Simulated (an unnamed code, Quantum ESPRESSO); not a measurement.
# alpha-In2Te3 ferroelectric layer, 1 layer: simulated STM images, part 2 of 4

Wanted: constant-height and constant-current maps of alpha-In2Te3 ferroelectric layer, 1 layer.

Quantum ESPRESSO 7.5; plane-wave DFT, PBE, GBRV ultrasoft pseudopotentials; geometry and cross-check by the unnamed code with PAW datasets.

So far. Step 2 (Geometry from the unnamed code): The relaxation lowers the energy by 28 meV an atom.

## Step 3: Self-consistent run

The faces differ, yet the run goes without a dipole correction: the window maps sit close to the surface, but its vacuum levels are no clean work functions.

Level of this step: plane-wave DFT, PBE, GBRV ultrasoft pseudopotentials (Quantum ESPRESSO 7.5).

File scf.in:

```
&control
  prefix = 'scf'
  outdir = './out'
  pseudo_dir = './pseudo'
  calculation = 'scf'
  tprnfor = .true.
/
&system
  ibrav = 0
  nat = 5
  ntyp = 2
  ecutwfc = 40
  ecutrho = 200
  occupations = 'smearing'
  smearing = 'gaussian'
  degauss = 0.01
/
&electrons
  conv_thr = 1e-07
  mixing_beta = 0.4
  electron_maxstep = 120
  mixing_mode = 'local-TF'
/
ATOMIC_SPECIES
  Te  127.6000  te_pbe_v1.uspp.F.UPF
  In  114.8180  in_pbe_v1.4.uspp.F.UPF
CELL_PARAMETERS angstrom
  4.40000000002798 0.00000000000000 0.00000000000000
  -2.20000000001399 3.81051177667577 0.00000000000000
  0.00000000000000 0.00000000000000 23.35238471210000
ATOMIC_POSITIONS crystal
  Te  -0.000000000000 -0.000000000000 0.345584891041
  In  0.333333333333 0.666666666667 0.403871888599
  Te  0.333333333333 0.666666666667 0.522100289988
  In  0.666666666667 0.333333333333 0.598893345658
  Te  -0.000000000000 -0.000000000000 0.661813409514
K_POINTS automatic
  6 6 1 0 0 0
```

On the command line:

```bash
OMP_NUM_THREADS=1 mpirun -n 4 pw.x -nk 2 -in scf.in > scf.out
```

The program printed:

```text
Program PWSCF v.7.5 starts
[citation notice left out]

     Parallel version (MPI & OpenMP), running on       4 processor cores
     Number of MPI processes:                 4
     Threads/MPI process:                     1

     MPI processes distributed on     1 nodes
[...]
Current dimensions of program PWSCF are:
     Max number of different atomic species (ntypx) = 10
     Max number of k-points (npk) =  40000
     Max angular momentum in pseudopotentials (lmaxx) =  4
     Message from routine setup:
     using ibrav=0 with symmetry is DISCOURAGED, use correct ibrav instead

     K-points division:     npool     =       2
     R & G space division:  proc/nbgrp/npool/nimage =       2
     Subspace diagonalization in iterative solution of the eigenvalue problem:
     a serial algorithm will be used

     Parallelization info
     --------------------
     sticks:   dense  smooth     PW     G-vecs:    dense   smooth      PW
     Min         477     378    111                63171    45147    7064
     Max         478     379    112                63190    45150    7065
     Sum         955     757    223               126361    90297   14129

     Using Slab Decomposition

     bravais-lattice index     =            0
     lattice parameter (alat)  =       8.3148  a.u.
     unit-cell volume          =    2642.1886 (a.u.)^3
     number of atoms/cell      =            5
     number of atomic types    =            2
     number of electrons       =        44.00
     number of Kohn-Sham states=           26
     kinetic-energy cutoff     =      40.0000  Ry
     charge density cutoff     =     200.0000  Ry
     scf convergence threshold =      1.0E-07
     mixing beta               =       0.4000
     number of iterations used =            8  local-TF  mixing
     Exchange-correlation=  SLA  PW   PBX  PBC
                           (   1   4   3   4   0   0   0)

     celldm(1)=   8.314795  celldm(2)=   0.000000  celldm(3)=   0.000000
     celldm(4)=   0.000000  celldm(5)=   0.000000  celldm(6)=   0.000000

     crystal axes: (cart. coord. in units of alat)
               a(1) = (   1.000000   0.000000   0.000000 )
               a(2) = (  -0.500000   0.866025   0.000000 )
               a(3) = (   0.000000   0.000000   5.307360 )

     reciprocal axes: (cart. coord. in units 2 pi/alat)
               b(1) = (  1.000000  0.577350 -0.000000 )
               b(2) = (  0.000000  1.154701  0.000000 )
               b(3) = (  0.000000 -0.000000  0.188418 )

     PseudoPot. # 1 for Te read from file:
     ./pseudo/te_pbe_v1.uspp.F.UPF
     Pseudo is Ultrasoft + core correction, Zval =  6.0
     Generated by new atomic code, or converted to UPF format
     Using radial grid of  891 points,  5 beta functions with:
                l(1) =   0
                l(2) =   0
                l(3) =   1
                l(4) =   1
                l(5) =   2
     Q(r) pseudized with  6 coefficients,  rinner =    1.800   1.800   1.800
                                                       1.800   1.800

     PseudoPot. # 2 for In read from file:
     ./pseudo/in_pbe_v1.4.uspp.F.UPF
     Pseudo is Ultrasoft + core correction, Zval = 13.0
     Generated by new atomic code, or converted to UPF format
     Using radial grid of  889 points,  6 beta functions with:
                l(1) =   0
                l(2) =   0
                l(3) =   1
                l(4) =   1
                l(5) =   2
                l(6) =   2
     Q(r) pseudized with  6 coefficients,  rinner =    1.400   1.400   1.400
                                                       1.400   1.400

     atomic species   valence    mass     pseudopotential
     Te                6.00   127.60000     Te( 1.00)
     In               13.00   114.81800     In( 1.00)

      6 Sym. Ops. (no inversion) found

   Cartesian axes

     site n.     atom                  positions (alat units)
         1        Te     tau(   1) = (   0.0000000   0.0000000   1.8341435  )
         2        In     tau(   2) = (  -0.0000000   0.5773503   2.1434936  )
         3        Te     tau(   3) = (  -0.0000000   0.5773503   2.7709743  )
         4        In     tau(   4) = (   0.5000000   0.2886751   3.1785427  )
         5        Te     tau(   5) = (   0.0000000   0.0000000   3.5124821  )

     number of k points=     7  Gaussian smearing, width (Ry)=  0.0100
                       cart. coord. in units 2pi/alat
        k(    1) = (   0.0000000   0.0000000   0.0000000), wk =   0.0555556
        k(    2) = (   0.0000000   0.1924501   0.0000000), wk =   0.3333333
        k(    3) = (   0.0000000   0.3849002   0.0000000), wk =   0.3333333
        k(    4) = (   0.0000000  -0.5773503   0.0000000), wk =   0.1666667
        k(    5) = (   0.1666667   0.2886751   0.0000000), wk =   0.3333333
        k(    6) = (   0.1666667   0.4811252   0.0000000), wk =   0.6666667
        k(    7) = (   0.3333333   0.5773503   0.0000000), wk =   0.1111111

     Dense  grid:   126361 G-vectors     FFT dimensions: (  40,  40, 200)

     Smooth grid:    90297 G-vectors     FFT dimensions: (  36,  36, 180)

     Initial potential from superposition of free atoms

     starting charge      40.9993, renormalised to      44.0000

     negative rho (up, down):  3.293E-04 0.000E+00
     Starting wfcs are   30 randomized atomic wfcs

     Self-consistent Calculation

     iteration #  1     ecut=    40.00 Ry     beta= 0.40
     Davidson diagonalization with overlap
     ethr =  1.00E-02,  avg # of iterations =  3.0

     negative rho (up, down):  3.348E-06 0.000E+00

     total energy              =    -346.94672560 Ry
     estimated scf accuracy    <       3.01548528 Ry

     iteration #  2     ecut=    40.00 Ry     beta= 0.40
[...]
negative rho (up, down):  5.552E-06 0.000E+00

[...]
total energy              =    -346.32460179 Ry
     estimated scf accuracy    <       1.40446938 Ry

     iteration #  3     ecut=    40.00 Ry     beta= 0.40
[...]
negative rho (up, down):  3.399E-06 0.000E+00

[...]
total energy              =    -346.53290343 Ry
     estimated scf accuracy    <       0.14190558 Ry

     iteration #  4     ecut=    40.00 Ry     beta= 0.40
[...]
negative rho (up, down):  1.647E-06 0.000E+00

[...]
total energy              =    -346.54397371 Ry
     estimated scf accuracy    <       0.02690381 Ry

     iteration #  5     ecut=    40.00 Ry     beta= 0.40
[...]
negative rho (up, down):  3.736E-07 0.000E+00

[...]
total energy              =    -346.54616912 Ry
     estimated scf accuracy    <       0.00764969 Ry

     iteration #  6     ecut=    40.00 Ry     beta= 0.40
[...]
negative rho (up, down):  2.310E-07 0.000E+00

[...]
total energy              =    -346.54697505 Ry
     estimated scf accuracy    <       0.00269792 Ry

     iteration #  7     ecut=    40.00 Ry     beta= 0.40
[...]
negative rho (up, down):  6.726E-08 0.000E+00

[...]
total energy              =    -346.54685527 Ry
     estimated scf accuracy    <       0.00121962 Ry

     iteration #  8     ecut=    40.00 Ry     beta= 0.40
[...]
negative rho (up, down):  1.015E-06 0.000E+00

[...]
total energy              =    -346.54692776 Ry
     estimated scf accuracy    <       0.00045775 Ry

     iteration #  9     ecut=    40.00 Ry     beta= 0.40
[...]
negative rho (up, down):  1.370E-06 0.000E+00

[...]
total energy              =    -346.54697923 Ry
     estimated scf accuracy    <       0.00016915 Ry

     iteration # 10     ecut=    40.00 Ry     beta= 0.40
[...]
negative rho (up, down):  3.638E-06 0.000E+00

[...]
total energy              =    -346.54700979 Ry
     estimated scf accuracy    <       0.00009049 Ry

     iteration # 11     ecut=    40.00 Ry     beta= 0.40
[...]
negative rho (up, down):  2.368E-05 0.000E+00

[...]
total energy              =    -346.54704039 Ry
     estimated scf accuracy    <       0.00001707 Ry

     iteration # 12     ecut=    40.00 Ry     beta= 0.40
[...]
negative rho (up, down):  2.012E-04 0.000E+00

[...]
total energy              =    -346.54704707 Ry
     estimated scf accuracy    <       0.00001089 Ry

     iteration # 13     ecut=    40.00 Ry     beta= 0.40
[...]
negative rho (up, down):  2.618E-05 0.000E+00

[...]
total energy              =    -346.54704897 Ry
     estimated scf accuracy    <       0.00000715 Ry

     iteration # 14     ecut=    40.00 Ry     beta= 0.40
[...]
negative rho (up, down):  2.319E-04 0.000E+00

[...]
total energy              =    -346.54704921 Ry
     estimated scf accuracy    <       0.00000247 Ry

     iteration # 15     ecut=    40.00 Ry     beta= 0.40
[...]
negative rho (up, down):  1.768E-04 0.000E+00

[...]
total energy              =    -346.54704951 Ry
     estimated scf accuracy    <       0.00000014 Ry

     iteration # 16     ecut=    40.00 Ry     beta= 0.40
[...]
negative rho (up, down):  1.185E-04 0.000E+00

[...]
End of self-consistent calculation

          k = 0.0000 0.0000 0.0000 ( 11375 PWs)   bands (ev):

   -15.1532 -15.1150 -15.1150 -15.0494 -15.0494 -14.5649 -14.5649 -14.5235
   -14.4990 -14.4990 -12.0141 -11.5018 -10.5862  -5.6226  -3.7665  -1.5280
    -1.5280  -1.4147  -0.7286  -0.7286  -0.5004  -0.5004   0.2602   0.9932
     2.5778   3.1910

          k = 0.0000 0.1925 0.0000 ( 11337 PWs)   bands (ev):

   -15.1562 -15.1260 -15.1087 -15.0534 -15.0482 -14.5885 -14.5601 -14.5162
   -14.5016 -14.4960 -11.8222 -11.3301 -10.4625  -5.6005  -4.0403  -2.6343
    -2.0776  -1.8368  -1.4314  -1.2751  -1.0704  -0.3587   0.9601   1.5934
     2.6216   3.2651

          k = 0.0000 0.3849 0.0000 ( 11256 PWs)   bands (ev):

   -15.1823 -15.1280 -15.0983 -15.0594 -15.0434 -14.6342 -14.5536 -14.5130
   -14.4960 -14.4867 -11.3624 -10.9108 -10.2284  -5.8648  -5.0416  -3.4766
    -3.0407  -2.3260  -1.9631  -1.8705  -1.2358  -0.4662   0.6452   1.0921
     2.2682   3.4705

          k = 0.0000-0.5774 0.0000 ( 11262 PWs)   bands (ev):

   -15.1988 -15.1256 -15.0945 -15.0617 -15.0395 -14.6564 -14.5518 -14.5153
   -14.4897 -14.4805 -11.0651 -10.6357 -10.1449  -6.2277  -5.6072  -3.6767
    -3.2134  -2.5307  -2.1893  -2.0999  -1.2158  -0.5468   0.4321   0.6884
     2.0531   3.3053

          k = 0.1667 0.2887 0.0000 ( 11269 PWs)   bands (ev):

   -15.1723 -15.1300 -15.1015 -15.0569 -15.0462 -14.6159 -14.5623 -14.5073
   -14.5042 -14.4890 -11.4916 -11.0282 -10.2825  -5.7158  -4.7040  -3.2561
    -2.7562  -2.5315  -2.3499  -1.4208  -1.0995  -0.8578   1.1604   1.7273
     2.8362   3.1053

          k = 0.1667 0.4811 0.0000 ( 11283 PWs)   bands (ev):

   -15.1940 -15.1266 -15.0977 -15.0585 -15.0437 -14.6400 -14.5681 -14.5086
   -14.4944 -14.4846 -11.0755 -10.6398 -10.1366  -6.0917  -5.4977  -3.5798
    -3.3481  -2.9701  -2.4907  -2.0618  -1.4529  -0.8209   0.9960   1.3084
     2.6973   3.3799

[...]
the Fermi energy is    -0.0244 ev

!    total energy              =    -346.54704953 Ry
     estimated scf accuracy    <       0.00000006 Ry
     smearing contrib. (-TS)   =      -0.00000425 Ry
     internal energy E=F+TS    =    -346.54704528 Ry

     The total energy is F=E-TS. E is the sum of the following terms:
     one-electron contribution =   -1223.11431944 Ry
     hartree contribution      =     628.11210783 Ry
     xc contribution           =    -118.81788369 Ry
     ewald contribution        =     367.27305001 Ry

     convergence has been achieved in  16 iterations

     negative rho (up, down):  1.185E-04 0.000E+00

     Forces acting on atoms (cartesian axes, Ry/au):

     atom    1 type  1   force =     0.00000000    0.00000000   -0.00058212
     atom    2 type  2   force =     0.00000000   -0.00000000   -0.00032040
     atom    3 type  1   force =     0.00000000    0.00000000    0.00173911
     atom    4 type  2   force =     0.00000000    0.00000000   -0.00124396
     atom    5 type  1   force =     0.00000000    0.00000000    0.00040738

     Total force =     0.002276     Total SCF correction =     0.000937
     SCF correction compared to forces is large: reduce conv_thr to get better values

[...]
=------------------------------------------------------------------------------=
   JOB DONE.
=------------------------------------------------------------------------------=
```

This step gave:

```
free energy  : -4715.0128 eV
Fermi energy : -0.0244 eV
```

## Step 4: Potential by pp.x

The electrostatic potential (plot_num = 11) is written and averaged over planes.

File pot.in:

```
&inputpp
  prefix = 'scf'
  outdir = './out'
  filplot = 'pot.dat'
  plot_num = 11
/
```

On the command line:

```bash
OMP_NUM_THREADS=1 mpirun -n 4 pp.x -in pot.in > pot.out
```

The program printed:

```text
[banner, memory and clock lines left out]
Program POST-PROC v.7.5 starts

          URL

     ./out/scf.save/

     IMPORTANT: XC functional enforced from input :
     Exchange-correlation= PBE
                           (   1   4   3   4   0   0   0)
     Any further DFT definition will be discarded
     Please, verify this is what you really want

     negative rho (up, down):  1.185E-04 0.000E+00

     Calling punch_plot, plot_num =  11
     Writing data to file  pot.dat
     Message from routine chdens:
     namelist plot not found or invalid, exiting
```

This step gave:

- slope of the potential above: -0.06127 eV/Å
- upper vacuum line continued to the top atoms, over the Fermi level: 5.248 eV
- slope of the potential below: -0.06144 eV/Å
- lower vacuum line continued to the bottom atoms, over the Fermi level: 4.268 eV

The potential energy, planar mean oscillates, so the rows of the table below give means over windows of 2.5 Å about each position, cut where the curve ends. Its maxima inside the range that stand out by 2 % of the span (Å: eV): 8.1: 14.3, 10.9: 2.68, 12.1: 15.8, 15.5: 15.2. Its minima: 7.1: 1.63, 9.3: -8.50, 11.2: 1.88, 14.0: -7.72, 16.3: 2.48.

Electrostatic potential energy of an electron; zero at the Fermi level, which the smearing puts inside the gap. Potential energy, planar mean against z; means over each step:

| z (Å) | potential energy, planar mean (eV) |
| --- | --- |
| 0.0 | 4.73 |
| 2.5 | 4.61 |
| 5.0 | 4.42 |
| 7.5 | 6.34 |
| 10.0 | -2.79 |
| 12.5 | 5.30 |
| 15.0 | 3.35 |
| 17.5 | 4.52 |
| 20.0 | 4.97 |
| 22.5 | 4.83 |

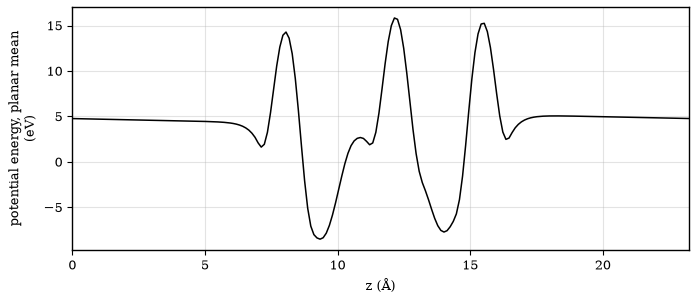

Potential energy, planar mean against z.

The vacuum slopes by 61 meV/Å, alike on both sides: the field of the images of an uncorrected polar slab, so these levels are no clean work functions.

## Step 5: Non-self-consistent run on a denser mesh

An energy window needs more k-points and empty bands than the ground state, and tightly converged tails in the vacuum.

nscf.in is the input of step 3 with these lines changed:

```diff
@@ -1,7 +1,6 @@
 &control
-  prefix = 'scf'
+  prefix = 'nscf'
   outdir = './out'
   pseudo_dir = './pseudo'
-  calculation = 'scf'
-  tprnfor = .true.
+  calculation = 'nscf'
 /
@@ -16,5 +15,6 @@
   degauss = 0.01
+  nbnd = 31
 /
 &electrons
-  conv_thr = 1e-07
+  conv_thr = 1e-09
   mixing_beta = 0.4
@@ -22,2 +22,3 @@
   mixing_mode = 'local-TF'
+  diago_full_acc = .true.
 /
@@ -37,2 +38,2 @@
 K_POINTS automatic
-  6 6 1 0 0 0
+  18 18 1 0 0 0
```

On the command line:

```bash
cp -r out/scf.save out/nscf.save
cp out/scf.xml out/nscf.xml
OMP_NUM_THREADS=1 mpirun -n 4 pw.x -nk 1 -in nscf.in > nscf.out
```

The program printed:

```text
[banner, memory and clock lines left out]
Program PWSCF v.7.5 starts
[citation notice left out]

[...]
Message from routine setup:
[...]
bravais-lattice index     =            0
     lattice parameter (alat)  =       8.3148  a.u.
     unit-cell volume          =    2642.1886 (a.u.)^3
     number of atoms/cell      =            5
     number of atomic types    =            2
     number of electrons       =        44.00
     number of Kohn-Sham states=           31
     kinetic-energy cutoff     =      40.0000  Ry
     charge density cutoff     =     200.0000  Ry
     Exchange-correlation=  SLA  PW   PBX  PBC
                           (   1   4   3   4   0   0   0)

[...]
PseudoPot. # 1 for Te read from file:
     ./pseudo/te_pbe_v1.uspp.F.UPF
     Pseudo is Ultrasoft + core correction, Zval =  6.0
     Generated by new atomic code, or converted to UPF format
     Using radial grid of  891 points,  5 beta functions with:
                l(1) =   0
                l(2) =   0
                l(3) =   1
                l(4) =   1
                l(5) =   2
     Q(r) pseudized with  6 coefficients,  rinner =    1.800   1.800   1.800
                                                       1.800   1.800

     PseudoPot. # 2 for In read from file:
     ./pseudo/in_pbe_v1.4.uspp.F.UPF
     Pseudo is Ultrasoft + core correction, Zval = 13.0
     Generated by new atomic code, or converted to UPF format
     Using radial grid of  889 points,  6 beta functions with:
                l(1) =   0
                l(2) =   0
                l(3) =   1
                l(4) =   1
                l(5) =   2
                l(6) =   2
     Q(r) pseudized with  6 coefficients,  rinner =    1.400   1.400   1.400
                                                       1.400   1.400

     atomic species   valence    mass     pseudopotential
     Te                6.00   127.60000     Te( 1.00)
     In               13.00   114.81800     In( 1.00)

      6 Sym. Ops. (no inversion) found

[...]
number of k points=    37  Gaussian smearing, width (Ry)=  0.0100
[...]
Dense  grid:   126361 G-vectors     FFT dimensions: (  40,  40, 200)

     Smooth grid:    90297 G-vectors     FFT dimensions: (  36,  36, 180)

     The potential is recalculated from file :
     ./out/nscf.save/charge-density

     negative rho (up, down):  1.185E-04 0.000E+00
     Starting wfcs are   30 randomized atomic wfcs +    1 random wfcs

     Band Structure Calculation
     Davidson diagonalization with overlap

     ethr =  2.27E-12,  avg # of iterations = 59.2

     End of band structure calculation

          k = 0.0000 0.0000 0.0000 ( 11375 PWs)   bands (ev):

   -15.1549 -15.1167 -15.1167 -15.0511 -15.0511 -14.5632 -14.5632 -14.5218
   -14.4973 -14.4973 -12.0159 -11.5017 -10.5861  -5.6237  -3.7668  -1.5298
    -1.5298  -1.4152  -0.7282  -0.7282  -0.5005  -0.5005   0.2591   0.9935
     2.5780   3.1895   3.1895   3.5437   3.9325   3.9325   4.1873

          k = 0.0000 0.0642 0.0000 ( 11359 PWs)   bands (ev):

   -15.1549 -15.1184 -15.1159 -15.0516 -15.0509 -14.5661 -14.5626 -14.5208
   -14.4977 -14.4970 -11.9937 -11.4820 -10.5712  -5.6182  -3.7893  -1.7383
    -1.5704  -1.4365  -0.9699  -0.8391  -0.5826  -0.4406   0.4387   1.1665
     2.7313   3.0547   3.2446   3.5716   3.9227   4.0031   4.2297

[...]
the Fermi energy is    -0.0151 ev
     (compare with:    -0.0244 eV, computed in scf)

[...]
```

Read from the output:

* Fermi energy: -0.0151 eV

(Continued in part 3 of 4.)

[Logs are printed without paths, hosts, clocks, repeated set-up lines and the standing remarks that a program may print on its own settings, such as how far it seeks lower states.]

[Hosts, paths, dates, database ids (printed as entryN), source tags and the programs' standing remarks are cut or masked in the printed files.]

[Maps of the electrostatic potential energy from the unnamed code leave out the sawtooth potential of an applied field or a dipole correction, so their vacuum need not be flat; planar profiles and work functions include it.]
